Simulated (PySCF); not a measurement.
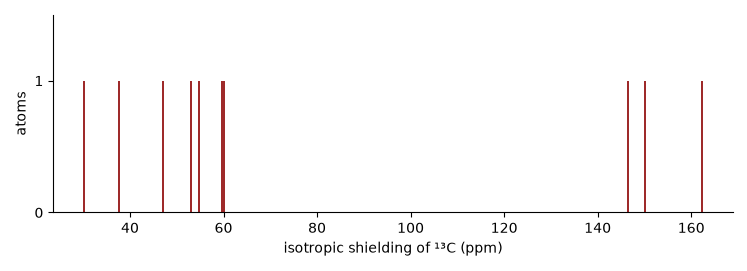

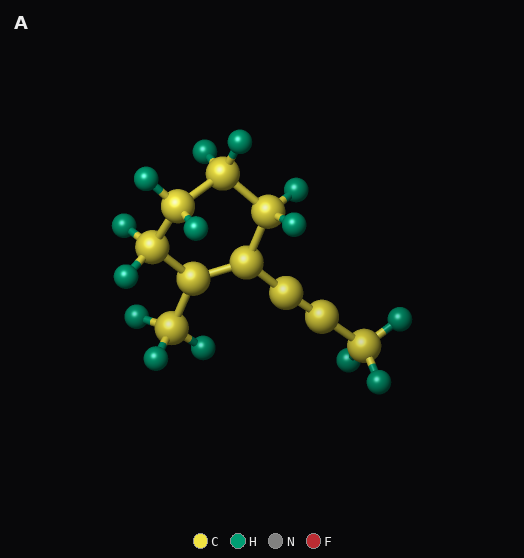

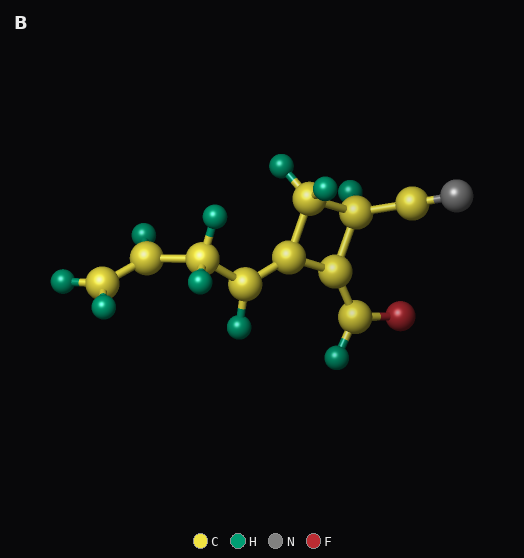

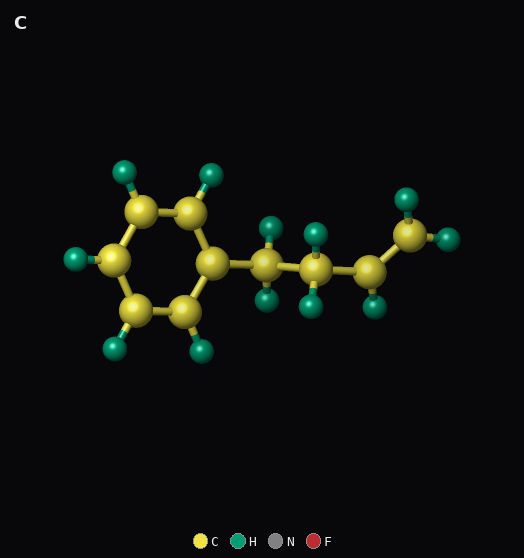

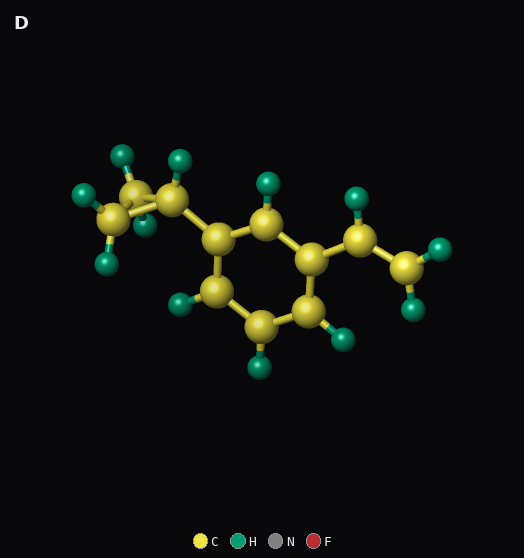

The sticks are computed shieldings of one of the molecules, for one fixed geometry (PBE0-D3(BJ)/def2-SVP) with near-equal lines merged to their mean. Low shielding means a high chemical shift. Method: GIAO PBE0/pcSseg-1 NMR shielding, non-relativistic, IEF-PCM acetone (PySCF 2.14.0).

Question: Which molecule gives this pattern?

Answer: B, `C=CC/C=C1\C[C@@H](C#N)\C1=C/F`. Its 10 C atoms give lines at 30.2, 37.7, 47.0, 53.1, 54.7, 59.6, 60.2, 146.6, 150.1, 162.3 ppm.

Run times: 4 timed runs behind this (PBE0/pcSseg-1 NMR shielding; inputs of 22 to 24 atoms) took 68 s to 1.8 min of wall time each, on one thread (processor not recorded).
